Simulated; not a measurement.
**Hg2SbP3: a short molecular-dynamics run**

What does Hg2SbP3 do over 20 steps of 0.5 fs at constant energy, with velocities drawn for 600 K? The cell is a partly substituted structure of 12 atoms, taken as it stands, without a relaxation.

All numbers below are computed with an electronic-structure code (DFT PBEsol, plane waves, PAW, scalar-relativistic, no spin polarisation).

## 1. The system as given

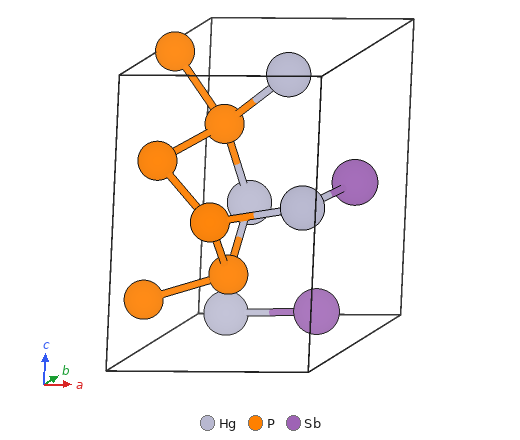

Start, viewed slightly off an axis; mercury light grey, phosphorus orange, antimony purple. Each atom of the cell is drawn once.

As a file:

```
Hg P Sb
1.0
     3.87785    4.40731    0.02170
     3.89675   -4.42407    0.02635
     1.33621    0.00086   -7.33923
Hg P Sb
4 6 2
Direct
  0.16790 0.86344 0.00506
  0.84347 0.14119 0.50348
  0.65042 0.35559 0.91165
  0.35463 0.64898 0.42123
  0.14779 0.06946 0.67381
  0.06842 0.16427 0.18558
  0.04451 0.44254 0.97053
  0.43174 0.04442 0.47164
  0.41516 0.31323 0.24283
  0.32089 0.40856 0.73349
  0.59905 0.89991 0.00525
  0.90379 0.57697 0.50581
```

## 2. Molecular dynamics

input.yaml

```yaml
crystal:
  lattice:
    - [3.877851, 4.407305, 0.021702]
    - [3.896749, -4.424068, 0.026351]
    - [1.336206, 0.000862, -7.339234]
  atoms:
    - { symbol: Hg, position: [0.167904, 0.863441, 0.005064] }
    - { symbol: Hg, position: [0.843469, 0.141188, 0.503476] }
    - { symbol: Hg, position: [0.650419, 0.355589, 0.911655] }
    - { symbol: Hg, position: [0.354631, 0.648984, 0.421234] }
    - { symbol: P, position: [0.147788, 0.069456, 0.673812] }
    - { symbol: P, position: [0.068425, 0.164273, 0.185576] }
    - { symbol: P, position: [0.044515, 0.442542, 0.970532] }
    - { symbol: P, position: [0.43174, 0.044425, 0.471635] }
    - { symbol: P, position: [0.415163, 0.313228, 0.242835] }
    - { symbol: P, position: [0.320887, 0.408557, 0.733487] }
    - { symbol: Sb, position: [0.599045, 0.899912, 0.005252] }
    - { symbol: Sb, position: [0.903787, 0.576971, 0.505812] }
kpoints:
  mp_grid: { grid: [3, 3, 2] }
magnetization:
  spin_polarized: false
scf:
  occupations: { method: gaussian, width: 0.1 }
hamiltonian:
  pseudopotentials: { kind: paw }
  xc: pbesol
basis:
  ecutwfc: 420
md:
  timestep: 0.5
  n_steps: 20
  ensemble: nve
  temperature: 600.0
  initial_velocities: maxwell_boltzmann
  seed: 14697
```

On the command line:

```console
dft run input.yaml --threads 2 --pin off --max-ram 2560MiB --backend cpu --events-out ev --progress --plain --runs-dir out
```

Log, cut to the lines that bear on the results:

```text
Warning: md: disabling space-group detection — thermal motion breaks the input geometry's symmetry, so no spatial operation reduces the k-mesh or symmetrises the density; time reversal is kept, so that k and −k are solved as one point where they differ and the mesh holds both, and exact [...]
Warning: RAYON_NUM_THREADS=2 ignored (pool sized by the plan → 2); use --threads N
[...]
Pseudopotentials: kind: paw
Pseudopotential: Hg, paw, valence charge 20, recommended cutoff 420 eV (normal), Hg.paw
Pseudopotential: P, paw, valence charge 5, recommended cutoff 420 eV (normal), P.paw
Pseudopotential: Sb, paw, valence charge 15, recommended cutoff 420 eV (normal), Sb.paw
Functional definition: PBEsol
[...]
Crystal: 12 atoms, lattice volume = 252.240 Å³
Basis set: ecut = 420 eV, 4911 PW (Γ), exchange–correlation on 80×80×100 points (8 copies of the dense FFT grid, shifted against one another)
Bands: 84, of which v1, the nominal top of the filled ones, is band 70 counted from 1 (69 counted from 0)
Symmetry: 1 space group operations
k-points: 10 of 18 (time reversal used)
[...]
SCF iter   1: F=—  HF=-71924.481584 eV  |F-HF|=—  |Δ(HF+E_count)|=         —  Δρ=4.86e-3  dr2=8.18e-2  ethr=1.77e-3  ⟨swp⟩=8.4  Hψ=3766  notcnv=0  defer=9
[...]
md step     0: t =     0.00 fs  T =   600.0 K  F+E_penalty+E_count = -71924.45917014 eV  E_kin = 0.853116 eV  conserved = -71923.60605415 eV  (10 SCF iters)
[...]
md step     3: t =     1.50 fs  T =   601.5 K  F+E_penalty+E_count = -71924.46130369 eV  E_kin = 0.855244 eV  conserved = -71923.60605970 eV  (6 SCF iters)
[...]
md step     4: t =     2.00 fs  T =   602.3 K  F+E_penalty+E_count = -71924.46244486 eV  E_kin = 0.856383 eV  conserved = -71923.60606144 eV  (6 SCF iters)
[...]
SCF iter   1: F=—  HF=-71924.463760 eV  |F-HF|=—  |Δ(HF+E_count)|=         —  Δρ=8.02e-7  dr2=3.41e-9  ethr=2.41e-12  ⟨swp⟩=3.1  Hψ=2878  notcnv=0  defer=45
[...]
```

## 3. More of the same log

Output, continued, cut to the lines that bear on the results:

```text
SCF iter   2: F=-71924.463758 eV  HF=-71924.463758 eV  |F-HF|=1.16e-10  |Δ(HF+E_count)|=   1.98e-6  Δρ=4.65e-7  dr2=7.24e-10  ethr=2.41e-12  ⟨swp⟩=5.0  Hψ=2862  notcnv=0
[...]
md step     5: t =     2.50 fs  T =   603.2 K  F+E_penalty+E_count = -71924.46375768 eV  E_kin = 0.857695 eV  conserved = -71923.60606307 eV  (2 SCF iters)
[...]
md step     9: t =     4.50 fs  T =   607.8 K  F+E_penalty+E_count = -71924.47026689 eV  E_kin = 0.864199 eV  conserved = -71923.60606836 eV  (2 SCF iters)
[...]
md step    13: t =     6.50 fs  T =   613.2 K  F+E_penalty+E_count = -71924.47792952 eV  E_kin = 0.871858 eV  conserved = -71923.60607113 eV  (2 SCF iters)
[...]
md step    17: t =     8.50 fs  T =   619.0 K  F+E_penalty+E_count = -71924.48614362 eV  E_kin = 0.880073 eV  conserved = -71923.60607062 eV  (2 SCF iters)
[...]
md step    20: t =    10.00 fs  T =   623.6 K  F+E_penalty+E_count = -71924.49275144 eV  E_kin = 0.886683 eV  conserved = -71923.60606799 eV  (6 SCF iters)
SCF converged after 6 iterations
Free energy (F): -71924.492751 eV
[...]
E sigma→0 (E₀):  -71924.478627 eV
Entropy (-TS):   -0.028249 eV (-2.354 meV/atom)
Fermi energy:    11.505418 eV
[...]
--- Forces (eV/Å), atoms counted from 1 ---
  atom   1  Hg    -2.46798766    -1.00145969    -0.12975469
  atom   2  Hg    -1.33925691     0.25370355    -0.16608201
  atom   3  Hg     0.83299326    -0.75943672     0.74191332
  atom   4  Hg     1.18403878     1.40450828     1.12202159
  atom   5  P      0.53563954     0.95528643    -0.46308224
  atom   6  P     -0.50240596    -0.41145987     0.19983741
  atom   7  P      0.91277057     0.10082504     0.38490108
  atom   8  P     -0.30321458     0.13275664    -0.40076231
[...]
--- MD trajectory: 20 steps, t = 0.0 → 10.0 fs ---
  final state: T = 623.6 K   F+E_penalty+E_count = -71924.49275144 eV   E_kin = 0.886683 eV
  conserved energy: peak-to-peak 1.718e-5 eV (1.431e-6 eV/atom) over 10.0 fs
```

Run time: 2.1 min. Hardware: 2 threads of Intel Xeon Platinum 8375C at 2.90GHz (Ice Lake), shared host; peak memory 0.76 GiB.

## 4. Frames and traces

One step in 2; energies are changes from step 0; msd is the mean square displacement from the start, the centre of mass held:

| time (fs) | T (K) | potential energy change (meV/atom) | total energy change (meV/atom) | msd P (Å²) | msd Sb (Å²) | msd Hg (Å²) |
| --- | --- | --- | --- | --- | --- | --- |
| 0.0 | 600 | 0.0 | 0.00 | 0.000 | 0.000 | 0.000 |
| 1.0 | 601 | -0.1 | 0.00 | 0.000 | 0.000 | 0.000 |
| 2.0 | 602 | -0.3 | 0.00 | 0.000 | 0.000 | 0.000 |
| 3.0 | 604 | -0.5 | 0.00 | 0.000 | 0.000 | 0.000 |
| 4.0 | 607 | -0.8 | 0.00 | 0.000 | 0.000 | 0.000 |
| 5.0 | 609 | -1.1 | 0.00 | 0.001 | 0.001 | 0.000 |
| 6.0 | 612 | -1.4 | 0.00 | 0.001 | 0.001 | 0.000 |
| 7.0 | 615 | -1.7 | 0.00 | 0.001 | 0.001 | 0.000 |
| 8.0 | 617 | -2.1 | 0.00 | 0.002 | 0.002 | 0.000 |
| 9.0 | 620 | -2.4 | 0.00 | 0.002 | 0.002 | 0.001 |
| 10.0 | 624 | -2.8 | 0.00 | 0.003 | 0.002 | 0.001 |

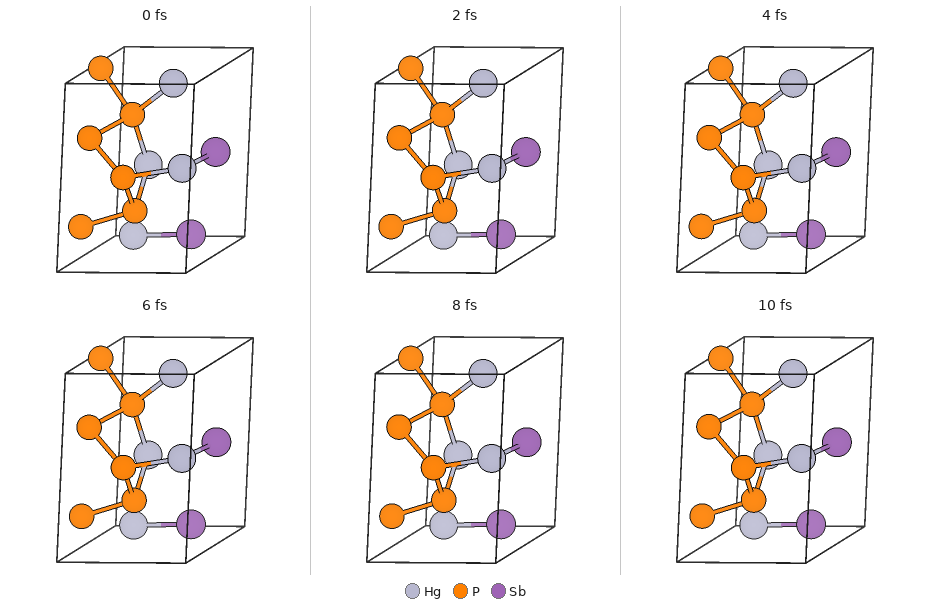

The system at six times, viewed slightly off an axis. Each atom of the cell is drawn once. Atoms are followed across the cell's faces. Sticks are the contacts of the first frame, kept unless stretched by 40 %.

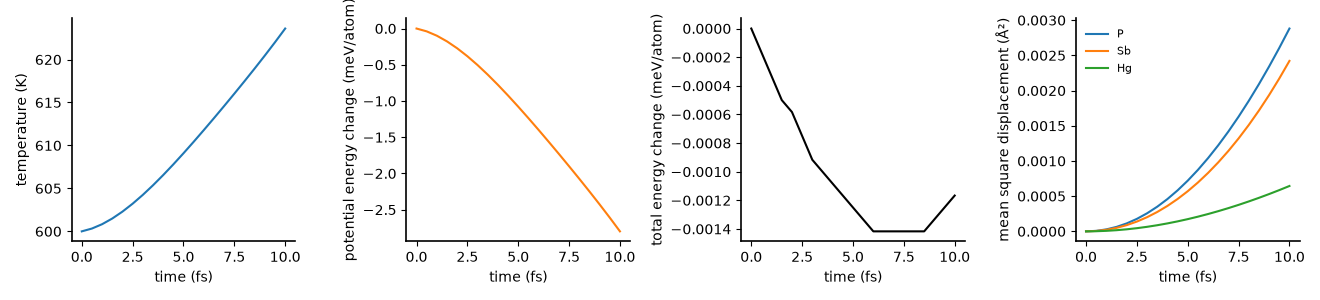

Time series of the run, each on its own scale.

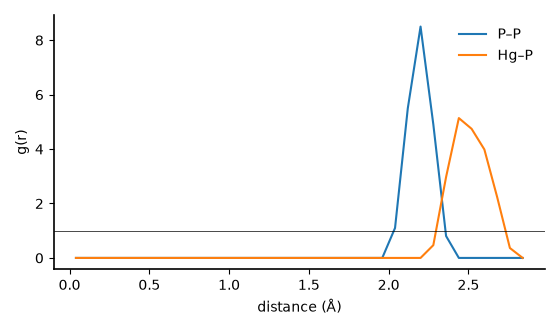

Pair distribution functions over the second half of the run, in bins of 0.08 Å, lightly smoothed, out to 2.9 Å.

First peaks of g(r) (not always the tallest), and, where a minimum follows, the mean number of second-named atoms round a first-named one up to the next minimum:

```csv
pair,peak (Å),height,minimum (Å),neighbours
P–P,2.20,8.5,2.44,2.0
Hg–P,2.44,5.1,-,-
```

## 5. Snapshots as a file

Extended XYZ, with forces in eV/Å:

```xyz
12
Lattice="3.878 4.407 0.022 3.897 -4.424 0.026 1.336 0.001 -7.339" Properties=species:S:1:pos:R:3:forces:R:3 pbc="T T T" time_fs=1.0 T=601 dE=-0.0012
Hg    4.025   -3.079   -0.012   -2.298   -0.859    0.025
Hg    4.492    3.092   -3.673   -2.054    0.325   -0.034
Hg    5.124    1.297   -6.667    0.610   -0.793    0.859
Hg    4.466   -1.310   -3.066    0.834    1.157    1.251
P     1.742    0.342   -4.945    0.831    0.788   -1.164
P     1.159   -0.425   -1.358    0.502   -0.310    0.163
P     3.192   -1.760   -7.111    0.764    0.328    0.306
P     2.480    1.705   -3.450    0.365    0.101    0.365
P     3.150    0.444   -1.769   -0.217    0.035   -0.320
P     3.815   -0.386   -5.367   -0.704   -0.657   -1.044
Sb    5.836   -1.341   -0.002    0.909    2.878   -0.165
Sb    6.435    1.430   -3.675    0.458   -2.992   -0.243
12
Lattice="3.878 4.407 0.022 3.897 -4.424 0.026 1.336 0.001 -7.339" Properties=species:S:1:pos:R:3:forces:R:3 pbc="T T T" time_fs=2.5 T=603 dE=-0.0046
Hg    4.028   -3.077   -0.013   -2.347   -0.896    0.007
Hg    4.490    3.091   -3.673   -1.955    0.294   -0.045
Hg    5.121    1.300   -6.667    0.643   -0.794    0.843
Hg    4.464   -1.314   -3.065    0.898    1.200    1.232
P     1.739    0.338   -4.952    0.810    0.845   -1.066
P     1.169   -0.425   -1.361    0.352   -0.324    0.171
P     3.190   -1.758   -7.112    0.809    0.303    0.327
P     2.484    1.703   -3.448    0.256    0.095    0.243
P     3.144    0.444   -1.775   -0.056    0.039   -0.252
P     3.811   -0.377   -5.369   -0.660   -0.725   -1.016
Sb    5.836   -1.341   -0.002    0.922    2.939   -0.174
Sb    6.443    1.427   -3.670    0.328   -2.975   -0.270
12
Lattice="3.878 4.407 0.022 3.897 -4.424 0.026 1.336 0.001 -7.339" Properties=species:S:1:pos:R:3:forces:R:3 pbc="T T T" time_fs=4.0 T=607 dE=-0.0093
Hg    4.031   -3.075   -0.015   -2.389   -0.928   -0.015
Hg    4.487    3.089   -3.672   -1.846    0.271   -0.062
Hg    5.118    1.304   -6.667    0.678   -0.792    0.826
Hg    4.462   -1.317   -3.064    0.961    1.243    1.212
P     1.736    0.335   -4.960    0.776    0.891   -0.959
P     1.178   -0.425   -1.363    0.191   -0.340    0.178
P     3.189   -1.756   -7.112    0.847    0.272    0.345
P     2.488    1.701   -3.446    0.143    0.093    0.117
P     3.137    0.445   -1.781    0.118    0.044   -0.180
P     3.807   -0.368   -5.372   -0.608   -0.790   -0.982
Sb    5.835   -1.341   -0.002    0.931    2.993   -0.184
Sb    6.452    1.425   -3.666    0.197   -2.957   -0.298
12
Lattice="3.878 4.407 0.022 3.897 -4.424 0.026 1.336 0.001 -7.339" Properties=species:S:1:pos:R:3:forces:R:3 pbc="T T T" time_fs=5.0 T=609 dE=-0.0129
Hg    4.032   -3.074   -0.016   -2.412   -0.947   -0.031
Hg    4.485    3.088   -3.672   -1.769    0.260   -0.075
Hg    5.116    1.306   -6.667    0.702   -0.790    0.813
Hg    4.461   -1.319   -3.063    1.002    1.271    1.198
P     1.735    0.333   -4.966    0.748    0.915   -0.883
P     1.185   -0.426   -1.365    0.079   -0.351    0.182
P     3.188   -1.754   -7.113    0.867    0.249    0.356
P     2.491    1.700   -3.444    0.068    0.095    0.031
P     3.132    0.445   -1.785    0.238    0.047   -0.130
P     3.804   -0.363   -5.374   -0.568   -0.831   -0.956
Sb    5.835   -1.340   -0.002    0.935    3.026   -0.190
Sb    6.458    1.422   -3.663    0.110   -2.943   -0.316
12
Lattice="3.878 4.407 0.022 3.897 -4.424 0.026 1.336 0.001 -7.339" Properties=species:S:1:pos:R:3:forces:R:3 pbc="T T T" time_fs=6.0 T=612 dE=-0.0168
Hg    4.034   -3.073   -0.017   -2.431   -0.963   -0.048
Hg    4.483    3.088   -3.672   -1.688    0.252   -0.090
Hg    5.114    1.308   -6.666    0.727   -0.786    0.800
Hg    4.460   -1.321   -3.062    1.041    1.299    1.183
P     1.733    0.331   -4.972    0.714    0.933   -0.803
P     1.191   -0.426   -1.367   -0.035   -0.363    0.186
P     3.188   -1.753   -7.113    0.884    0.223    0.365
P     2.493    1.699   -3.443   -0.008    0.099   -0.056
P     3.127    0.445   -1.789    0.362    0.049   -0.080
P     3.801   -0.358   -5.377   -0.525   -0.871   -0.927
Sb    5.835   -1.339   -0.002    0.936    3.054   -0.196
Sb    6.464    1.420   -3.660    0.023   -2.928   -0.334
12
Lattice="3.878 4.407 0.022 3.897 -4.424 0.026 1.336 0.001 -7.339" Properties=species:S:1:pos:R:3:forces:R:3 pbc="T T T" time_fs=7.5 T=616 dE=-0.0228
Hg    4.036   -3.072   -0.019   -2.453   -0.982   -0.076
Hg    4.479    3.086   -3.671   -1.562    0.248   -0.116
Hg    5.111    1.312   -6.666    0.766   -0.778    0.779
Hg    4.458   -1.324   -3.060    1.098    1.340    1.161
P     1.732    0.330   -4.982    0.655    0.951   -0.679
P     1.201   -0.427   -1.369   -0.211   -0.381    0.192
P     3.188   -1.750   -7.113    0.902    0.180    0.376
P     2.498    1.697   -3.441   -0.121    0.109   -0.187
P     3.121    0.445   -1.795    0.550    0.054   -0.003
P     3.797   -0.351   -5.382   -0.455   -0.927   -0.880
Sb    5.835   -1.337   -0.002    0.935    3.091   -0.205
Sb    6.473    1.416   -3.656   -0.106   -2.903   -0.360
12
Lattice="3.878 4.407 0.022 3.897 -4.424 0.026 1.336 0.001 -7.339" Properties=species:S:1:pos:R:3:forces:R:3 pbc="T T T" time_fs=9.0 T=620 dE=-0.0291
Hg    4.038   -3.070   -0.020   -2.465   -0.996   -0.108
Hg    4.476    3.085   -3.671   -1.430    0.249   -0.145
Hg    5.108    1.315   -6.666    0.806   -0.768    0.757
Hg    4.457   -1.327   -3.059    1.151    1.379    1.138
P     1.731    0.329   -4.992    0.586    0.957   -0.551
P     1.211   -0.428   -1.371   -0.387   -0.400    0.197
P     3.188   -1.748   -7.112    0.912    0.134    0.383
P     2.502    1.695   -3.439   -0.232    0.122   -0.316
P     3.115    0.445   -1.801    0.739    0.057    0.073
P     3.792   -0.344   -5.387   -0.378   -0.978   -0.829
Sb    5.835   -1.335   -0.003    0.928    3.119   -0.214
Sb    6.482    1.411   -3.652   -0.232   -2.876   -0.385
12
Lattice="3.878 4.407 0.022 3.897 -4.424 0.026 1.336 0.001 -7.339" Properties=species:S:1:pos:R:3:forces:R:3 pbc="T T T" time_fs=10.0 T=624 dE=-0.0336
Hg    4.040   -3.069   -0.021   -2.468   -1.001   -0.130
Hg    4.474    3.084   -3.671   -1.339    0.254   -0.166
Hg    5.106    1.317   -6.665    0.833   -0.759    0.742
Hg    4.456   -1.328   -3.057    1.184    1.405    1.122
P     1.731    0.328   -4.999    0.536    0.955   -0.463
P     1.217   -0.429   -1.372   -0.502   -0.411    0.200
P     3.189   -1.746   -7.112    0.913    0.101    0.385
P     2.504    1.694   -3.438   -0.303    0.133   -0.401
P     3.111    0.445   -1.806    0.863    0.059    0.124
P     3.788   -0.340   -5.391   -0.323   -1.009   -0.792
Sb    5.835   -1.333   -0.003    0.921    3.132   -0.219
Sb    6.488    1.408   -3.649   -0.314   -2.856   -0.401
```

## 6. Results

| quantity | value |
| --- | --- |
| length | 20 steps of 0.5 fs |
| temperature, first and last step | 600 and 624 K |
| temperature, second half | mean 616 K, from 609 to 624 K |
| potential energy, second half | -2 meV/atom from the start |
| largest change of the total energy | 0.00 meV/atom |
| mean square displacement, second half | P 0.002, Sb 0.001, Hg 0.000 Å² |

**Reading.** The temperature starts at 600 K and averages 616 K in the second half, where it still rises, from 609 to 624 K. The total energy strays from its start by at most 0.00 meV/atom, under 0.1 % of the mean kinetic energy, which is good for a step of 0.5 fs. No atom gets farther than 0.07 Å from its start, with the drift of the whole removed, against a typical distance of 2.3 Å between sites at the start. Averages from a run of 10 fs with 12 atoms are rough.
